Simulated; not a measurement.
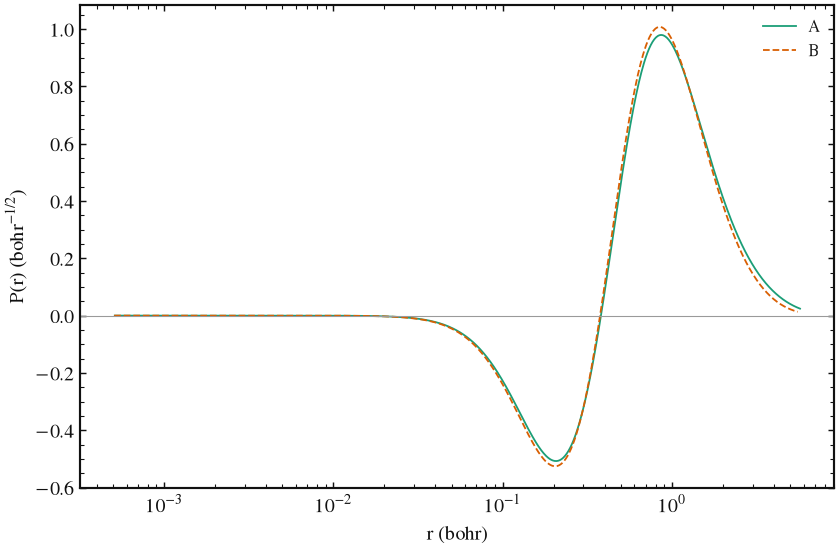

Two nuclei with the same 97 electrons, [Rn] 5f11 (5f5/2: 6, 5f7/2: 5), were computed: Z = 98.2 with 97 electrons; Z = 98.8 with 97 electrons. The calculation used the in-house radial solver at this level: Dirac Kohn-Sham, PBE, spin-unpolarised, spherical densities, finite nucleus.

The plot shows P(r) = r R(r) of the 5f5/2 orbital in both runs (large components where relativistic).

> Assign A and B.

A is Z = 98.2 with 97 electrons (⟨r⟩ = 1.22 bohr, eigenvalue −8.99 eV); B is Z = 98.8 with 97 electrons (⟨r⟩ = 1.15 bohr, eigenvalue −16.8 eV). The larger nuclear charge pulls the orbital in.

Of two timed runs behind this, the shorter took 0.21 s of wall time and the longer 0.22 s, on one thread (processor not recorded).
